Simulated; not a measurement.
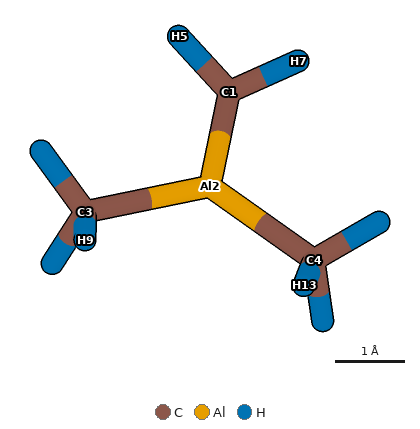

Figure 1. The starting structure (stick view, seen at a tilt; atoms are numbered from 1 in the order of the input). Sticks mark near contacts. Bond lengths as drawn: Al–C 1.96 Å and C–H 1.09 to 1.10 Å.

## Geometry relaxation, with input and output: C3H9Al

The run: geometry relaxation of C3H9Al, SMILES [CH3][Al]([CH3])[CH3]. Method and program: HF/6-31G*, RHF.

The geometry comes from this level: PBE0-D4/def2-TZVP. Figures and captions count atoms from 1; the log counts them from 0 in places.

### Input
```yaml
crystal:
  periodic: [false, false, false]
  atoms:
    - {symbol: C, position_ang: [-0.494100, 1.704120, -0.827550]}
    - {symbol: Al, position_ang: [0.040170, -0.003580, -0.030910]}
    - {symbol: C, position_ang: [1.221370, -0.027200, 1.531300]}
    - {symbol: C, position_ang: [-0.686290, -1.680610, -0.735260]}
    - {symbol: H, position_ang: [0.263360, 2.483150, -0.703080]}
    - {symbol: H, position_ang: [-1.405360, 2.074820, -0.341540]}
    - {symbol: H, position_ang: [-0.723910, 1.618210, -1.893400]}
    - {symbol: H, position_ang: [1.916950, 0.816720, 1.546080]}
    - {symbol: H, position_ang: [1.802660, -0.950480, 1.607140]}
    - {symbol: H, position_ang: [0.626840, 0.043510, 2.450840]}
    - {symbol: H, position_ang: [-0.909840, -1.626780, -1.804530]}
    - {symbol: H, position_ang: [-1.631190, -1.919800, -0.231290]}
    - {symbol: H, position_ang: [-0.020650, -2.532080, -0.567790]}
basis:
  gaussian:
    orbitals: "6-31G*"
hamiltonian:
  xc: hf
relax:
  f_tol: 0.002
output: {orbitals: {seedname: orbitals}}
```

Run as:
```bash
dft run input.yaml --threads 1 --pin off --max-ram 3480MiB --events-out events.jsonl --progress --plain --runs-dir runs
```

### Log
```
The last accepted step is kept in runs//last_step.txt (removed where the run ends without a failure and the disk answers)
Functional definition: HF
  name "HF"
  exchange = exact_x
  correlation = 0
971 factors; integrals over basis functions are off by at most 4.1e-4 eV
mean field evaluation 1: about -9813.5809 eV, gradient 3.4e1 eV
mean field evaluation 2: about -9813.6179 eV, gradient 3.4e1 eV
mean field evaluation 4: about -9816.5876 eV, gradient 2.5e0 eV
mean field evaluation 8: about -9816.6151 eV, gradient 2.6e-4 eV
mean field -9816.61505128 eV, -360.7539491938 hartree, gradient 7.4e-6 eV, S^2 0.000000; 0 other end points of the search recorded, 0 dependent functions left out
the calculation of the forces begins
reference -9816.61505128 eV, -360.7539491938 hartree; 20, 20 occupied and 62, 62 virtual orbitals, 971 factors
relax step   1: F+E_penalty+E_count = -9816.61505128 eV  Δ(F+E_penalty+E_count) = +0.000e0 eV  max|allowed force component| = 3.855e-1 eV/Å  Δτ_max = 0.0000 Å  (29 SCF iters, accepted)
these checks for a lower state are left out or cut short: starts, cluster_reference, orbital_swaps, neighbouring_geometries, increment
971 factors; integrals over basis functions are off by at most 4.0e-4 eV
mean field evaluation 16: about -9816.6318 eV, gradient 4.7e-4 eV
mean field -9816.63184698 eV, -360.7545664246 hartree, gradient 1.7e-5 eV, S^2 0.000000; 0 other end points of the search recorded, 0 dependent functions left out
the calculation of the forces begins
reference -9816.63184698 eV, -360.7545664246 hartree; 20, 20 occupied and 62, 62 virtual orbitals, 971 factors
relax step   2: F+E_penalty+E_count = -9816.63184698 eV  Δ(F+E_penalty+E_count) = -1.680e-2 eV  max|allowed force component| = 1.649e-1 eV/Å  Δτ_max = 0.0247 Å  (28 SCF iters, accepted)
these checks for a lower state are left out or cut short: starts, cluster_reference, orbital_swaps, neighbouring_geometries, increment
971 factors; integrals over basis functions are off by at most 4.0e-4 eV
mean field -9816.63350015 eV, -360.7546271772 hartree, gradient 1.1e-5 eV, S^2 0.000000; 0 other end points of the search recorded, 0 dependent functions left out
the calculation of the forces begins
reference -9816.63350015 eV, -360.7546271772 hartree; 20, 20 occupied and 62, 62 virtual orbitals, 971 factors
relax step   3: F+E_penalty+E_count = -9816.63350015 eV  Δ(F+E_penalty+E_count) = -1.653e-3 eV  max|allowed force component| = 2.947e-2 eV/Å  Δτ_max = 0.0084 Å  (23 SCF iters, accepted)
these checks for a lower state are left out or cut short: starts, cluster_reference, orbital_swaps, neighbouring_geometries, increment
971 factors; integrals over basis functions are off by at most 4.0e-4 eV
mean field -9816.63357971 eV, -360.7546301010 hartree, gradient 9.5e-6 eV, S^2 0.000000; 0 other end points of the search recorded, 0 dependent functions left out
the calculation of the forces begins
reference -9816.63357971 eV, -360.7546301010 hartree; 20, 20 occupied and 62, 62 virtual orbitals, 971 factors
relax step   4: F+E_penalty+E_count = -9816.63357971 eV  Δ(F+E_penalty+E_count) = -7.956e-5 eV  max|allowed force component| = 6.218e-3 eV/Å  Δτ_max = 0.0025 Å  (21 SCF iters, accepted)
these checks for a lower state are left out or cut short: starts, cluster_reference, orbital_swaps, neighbouring_geometries, increment
971 factors; integrals over basis functions are off by at most 4.0e-4 eV
mean field evaluation 32: about -9816.6335 eV, gradient 1.0e-1 eV
mean field -9816.63358814 eV, -360.7546304108 hartree, gradient 9.0e-5 eV, S^2 0.000000; 0 other end points of the search recorded, 0 dependent functions left out
the calculation of the forces begins
reference -9816.63358814 eV, -360.7546304108 hartree; 20, 20 occupied and 62, 62 virtual orbitals, 971 factors
relax step   5: F+E_penalty+E_count = -9816.63358814 eV  Δ(F+E_penalty+E_count) = -8.431e-6 eV  max|allowed force component| = 2.776e-3 eV/Å  Δτ_max = 0.0025 Å  (19 SCF iters, accepted)
these checks for a lower state are left out or cut short: starts, cluster_reference, orbital_swaps, neighbouring_geometries, increment
971 factors; integrals over basis functions are off by at most 4.0e-4 eV
mean field -9816.63358863 eV, -360.7546304288 hartree, gradient 2.9e-5 eV, S^2 0.000000; 0 other end points of the search recorded, 0 dependent functions left out
the calculation of the forces begins
reference -9816.63358863 eV, -360.7546304288 hartree; 20, 20 occupied and 62, 62 virtual orbitals, 971 factors
relax step   6: F+E_penalty+E_count = -9816.63358863 eV  Δ(F+E_penalty+E_count) = -4.876e-7 eV  max|allowed force component| = 8.969e-5 eV/Å  Δτ_max = 0.0006 Å  (17 SCF iters, accepted)
```

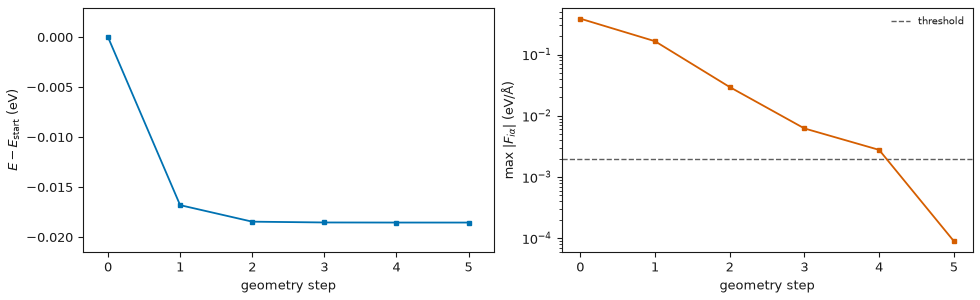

Figure 2. Progress of the relaxation, step by step (the first geometry is step 0 here and step 1 in the log).

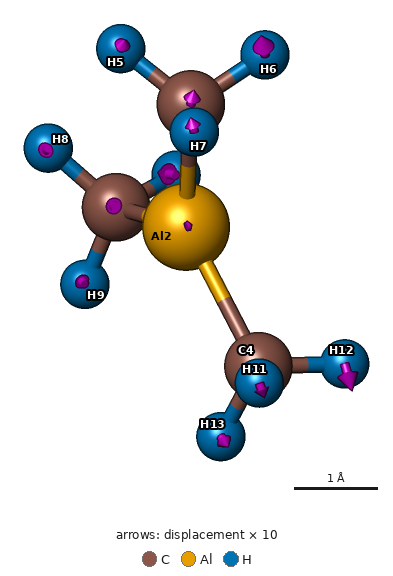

Figure 3. The starting structure with the displacements as pink arrows, magnified 10 times (ball-and-stick view, seen at a tilt). The two geometries are laid on each other by the best rigid fit. Over 5 geometry steps the energy falls by 0.019 eV. Largest force component: 0.39 eV/Å at the start, under 0.0001 eV/Å at the end. The largest moves after the best rigid fit, 0.037 Å, are those of H6, H10 and H12. By element the largest moves are H 0.037 Å, C 0.023 Å, Al 0.009 Å. Distances before and after: Al2–C3 1.959 → 1.981 Å, C1–H6 1.097 → 1.091 Å, C1–H5 1.094 → 1.088 Å. (Atoms are counted from 1 in the order of the input.)

```
971 factors; integrals over basis functions are off by at most 4.0e-4 eV
mean field -9816.63358863 eV, -360.7546304288 hartree, gradient 2.9e-5 eV, S^2 0.000000; 1 other end points of the search recorded, 0 dependent functions left out
the calculation of the forces begins
reference -9816.63358863 eV, -360.7546304288 hartree; 20, 20 occupied and 62, 62 virtual orbitals, 971 factors
Total energy: -9816.63358863 eV, -360.7546304288 hartree
Atom 0 at    -0.503258     1.723838    -0.834211 Å, force     0.000052    -0.000004    -0.000021 eV/Å
Atom 1 at     0.032711    -0.002935    -0.025190 Å, force    -0.000021     0.000058    -0.000041 eV/Å
Atom 2 at     1.231852    -0.027228     1.551177 Å, force    -0.000003    -0.000033    -0.000015 eV/Å
Atom 3 at    -0.697432    -1.699427    -0.740934 Å, force     0.000031    -0.000006     0.000014 eV/Å
Atom 4 at     0.253638     2.496336    -0.714431 Å, force    -0.000009     0.000034     0.000054 eV/Å
Atom 5 at    -1.410058     2.105384    -0.361972 Å, force    -0.000090     0.000012    -0.000002 eV/Å
Atom 6 at    -0.723339     1.638629    -1.896473 Å, force     0.000025    -0.000007    -0.000022 eV/Å
Atom 7 at     1.929289     0.808014     1.559959 Å, force     0.000020    -0.000015    -0.000060 eV/Å
Atom 8 at     1.813356    -0.944154     1.622276 Å, force     0.000002    -0.000058     0.000051 eV/Å
Atom 9 at     0.655130     0.044202     2.474850 Å, force    -0.000005     0.000055     0.000023 eV/Å
Atom 10 at    -0.913330    -1.646649    -1.806143 Å, force    -0.000009     0.000047     0.000012 eV/Å
Atom 11 at    -1.638028    -1.951930    -0.248591 Å, force    -0.000020    -0.000024     0.000028 eV/Å
Atom 12 at    -0.030519    -2.544079    -0.580307 Å, force     0.000027    -0.000060    -0.000020 eV/Å
Dipole moment:    -0.000661     0.000078     0.000484 e Å
```

### Trajectory as extended XYZ (Å, eV, eV/Å), 6 frames, from step=1 to step=6
```
13
Properties=species:S:1:pos:R:3:forces:R:3 step=1 energy=-9816.61505
C    -0.4941    1.7041   -0.8276   -0.1490   0.3855  -0.1571
Al    0.0402   -0.0036   -0.0309    0.0381  -0.0035  -0.0293
C     1.2214   -0.0272    1.5313    0.2367  -0.0018   0.3730
C    -0.6863   -1.6806   -0.7353   -0.1922  -0.3739  -0.1361
H     0.2634    2.4832   -0.7031   -0.1670  -0.1165  -0.0629
H    -1.4054    2.0748   -0.3415    0.1612  -0.0218  -0.1173
H    -0.7239    1.6182   -1.8934    0.0476   0.0712   0.1952
H     1.9169    0.8167    1.5461   -0.0993  -0.1853   0.0344
H     1.8027   -0.9505    1.6071   -0.0751   0.1985   0.0215
H     0.6268    0.0435    2.4508    0.1497  -0.0148  -0.1325
H    -0.9098   -1.6268   -1.8045    0.0401  -0.0656   0.1988
H    -1.6312   -1.9198   -0.2313    0.1621  -0.0028  -0.1182
H    -0.0207   -2.5321   -0.5678   -0.1529   0.1310  -0.0695
13
Properties=species:S:1:pos:R:3:forces:R:3 step=2 energy=-9816.63185
C    -0.4992    1.7171   -0.8327   -0.0694   0.1650  -0.0628
Al    0.0406   -0.0036   -0.0313   -0.0038   0.0003   0.0030
C     1.2292   -0.0272    1.5439    0.0954  -0.0001   0.1638
C    -0.6928   -1.6932   -0.7397   -0.0878  -0.1592  -0.0537
H     0.2526    2.4963   -0.7141   -0.0146  -0.0364  -0.0025
H    -1.4069    2.0952   -0.3553    0.0416  -0.0276  -0.0144
H    -0.7265    1.6384   -1.8951    0.0163  -0.0094   0.0347
H     1.9265    0.8094    1.5624   -0.0246  -0.0269  -0.0154
H     1.8127   -0.9436    1.6232   -0.0210   0.0283  -0.0173
H     0.6463    0.0430    2.4659    0.0162  -0.0028  -0.0493
H    -0.9149   -1.6465   -1.8051    0.0174   0.0094   0.0342
H    -1.6349   -1.9408   -0.2437    0.0445   0.0219  -0.0158
H    -0.0327   -2.5444   -0.5783   -0.0104   0.0376  -0.0045
13
Properties=species:S:1:pos:R:3:forces:R:3 step=3 energy=-9816.63350
C    -0.5020    1.7230   -0.8347   -0.0155   0.0265  -0.0065
Al    0.0358   -0.0032   -0.0276    0.0070  -0.0006  -0.0055
C     1.2322   -0.0273    1.5499    0.0108   0.0004   0.0295
C    -0.6962   -1.6988   -0.7413   -0.0184  -0.0249  -0.0051
H     0.2525    2.4981   -0.7160    0.0048  -0.0068   0.0042
H    -1.4085    2.1024   -0.3594    0.0038  -0.0037  -0.0005
H    -0.7256    1.6408   -1.8965    0.0024  -0.0089   0.0013
H     1.9291    0.8085    1.5634   -0.0041   0.0021  -0.0081
H     1.8149   -0.9432    1.6243   -0.0044  -0.0022  -0.0080
H     0.6522    0.0430    2.4719    0.0003  -0.0001  -0.0053
H    -0.9145   -1.6490   -1.8063    0.0034   0.0086   0.0008
H    -1.6371   -1.9481   -0.2472    0.0042   0.0032  -0.0007
H    -0.0327   -2.5461   -0.5804    0.0056   0.0065   0.0039
13
Properties=species:S:1:pos:R:3:forces:R:3 step=4 energy=-9816.63358
C    -0.5029    1.7239   -0.8345   -0.0001  -0.0013   0.0011
Al    0.0347   -0.0031   -0.0267   -0.0062   0.0005   0.0048
C     1.2321   -0.0272    1.5511   -0.0015   0.0000  -0.0008
C    -0.6972   -1.6995   -0.7411    0.0000   0.0014   0.0010
H     0.2535    2.4969   -0.7153    0.0015   0.0010   0.0001
H    -1.4093    2.1045   -0.3606    0.0012  -0.0012  -0.0003
H    -0.7246    1.6393   -1.8965    0.0000  -0.0004  -0.0018
H     1.9288    0.8086    1.5615    0.0012   0.0013  -0.0004
H     1.8142   -0.9437    1.6228    0.0010  -0.0015  -0.0003
H     0.6538    0.0432    2.4738    0.0002   0.0000  -0.0017
H    -0.9136   -1.6475   -1.8062    0.0000   0.0003  -0.0018
H    -1.6379   -1.9503   -0.2481    0.0014   0.0009  -0.0002
H    -0.0314   -2.5449   -0.5800    0.0014  -0.0011   0.0002
13
Properties=species:S:1:pos:R:3:forces:R:3 step=5 energy=-9816.63359
C    -0.5032    1.7239   -0.8343   -0.0026   0.0006   0.0018
Al    0.0327   -0.0029   -0.0252    0.0005  -0.0002  -0.0002
C     1.2319   -0.0273    1.5512   -0.0022   0.0004   0.0023
C    -0.6974   -1.6995   -0.7409   -0.0028  -0.0001   0.0016
H     0.2538    2.4963   -0.7148    0.0005   0.0002  -0.0001
H    -1.4098    2.1057   -0.3618    0.0018  -0.0010  -0.0008
H    -0.7237    1.6386   -1.8964    0.0003  -0.0001  -0.0006
H     1.9289    0.8083    1.5603    0.0007   0.0003  -0.0002
H     1.8137   -0.9440    1.6220    0.0004  -0.0004  -0.0003
H     0.6551    0.0437    2.4749    0.0009  -0.0001  -0.0019
H    -0.9131   -1.6467   -1.8061    0.0001  -0.0001  -0.0007
H    -1.6381   -1.9519   -0.2487    0.0018   0.0006  -0.0008
H    -0.0306   -2.5442   -0.5801    0.0006  -0.0002  -0.0001
13
Properties=species:S:1:pos:R:3:forces:R:3 step=6 energy=-9816.63359
C    -0.5033    1.7238   -0.8342    0.0001   0.0000   0.0000
Al    0.0327   -0.0029   -0.0252    0.0000   0.0001   0.0000
C     1.2319   -0.0272    1.5512    0.0000   0.0000   0.0000
C    -0.6974   -1.6994   -0.7409    0.0000   0.0000   0.0000
H     0.2536    2.4963   -0.7144    0.0000   0.0000   0.0001
H    -1.4101    2.1054   -0.3620   -0.0001   0.0000   0.0000
H    -0.7233    1.6386   -1.8965    0.0000   0.0000   0.0000
H     1.9293    0.8080    1.5600    0.0000   0.0000  -0.0001
H     1.8134   -0.9442    1.6223    0.0000  -0.0001   0.0001
H     0.6551    0.0442    2.4748    0.0000   0.0001   0.0000
H    -0.9133   -1.6466   -1.8061    0.0000   0.0000   0.0000
H    -1.6380   -1.9519   -0.2486    0.0000   0.0000   0.0000
H    -0.0305   -2.5441   -0.5803    0.0000  -0.0001   0.0000
```

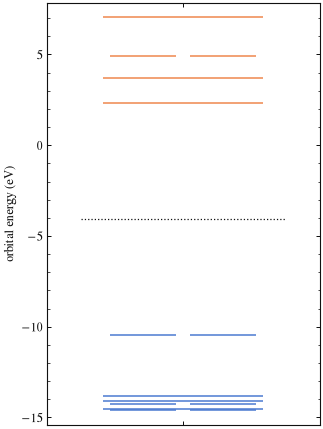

Figure 4. Orbital energies near the frontier; the dotted line parts filled from empty levels, and levels within 0.02 eV of each other stand side by side. Highest filled −10.48 eV, lowest empty 2.30 eV, 12.78 eV apart.

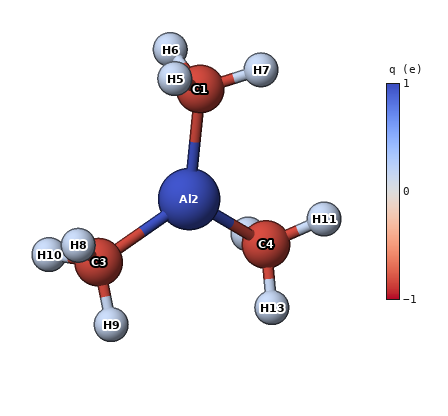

Figure 5. Mulliken charges, as the colour of each atom (ball-and-stick view, seen at a tilt; atoms are numbered from 1 in the order of the input). By element: C −0.82, Al +0.97 and H +0.17 e.

### Results in brief

| quantity | value |
| --- | --- |
| outcome | converged |
| total energy | −360.754630 hartree |
| basis functions | 82 |
| largest force | 0.000 eV/Å |
| SCF solution under orbital rotations | stable |
| HOMO | −10.48 eV |
| LUMO | 2.30 eV |
| dipole moment | 0.00 D |
| hardware | 1 thread of Arm Neoverse V2, 24 GiB of memory available, shared host |
| wall time | 9.9 s |
| peak memory | 0.15 GiB |
